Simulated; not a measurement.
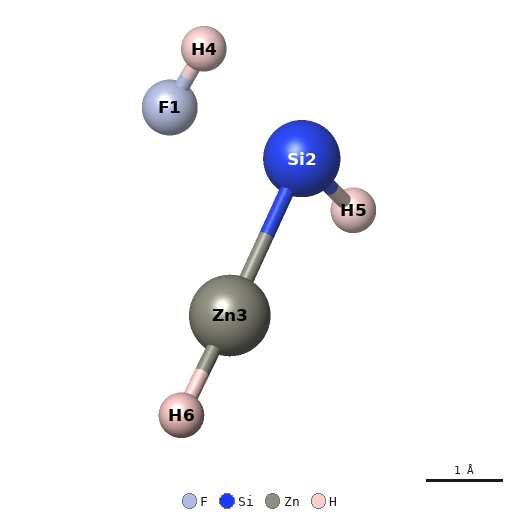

Atoms carry their numbers in the input. Computed geometry: PBE-D4/def2-SVP optimisation. No frequency run is at hand to confirm it as a minimum.

Give the bond lengths.

```csv
bond,length (Å)
F1–H4,0.967
Si2–Zn3,2.421
Si2–H5,1.541
Zn3–H6,1.576
```

The run behind this (6 atoms in its input) took 38 s (wall time) on 2 threads of Arm Neoverse V2. The host was shared with other jobs. The program was a development build.
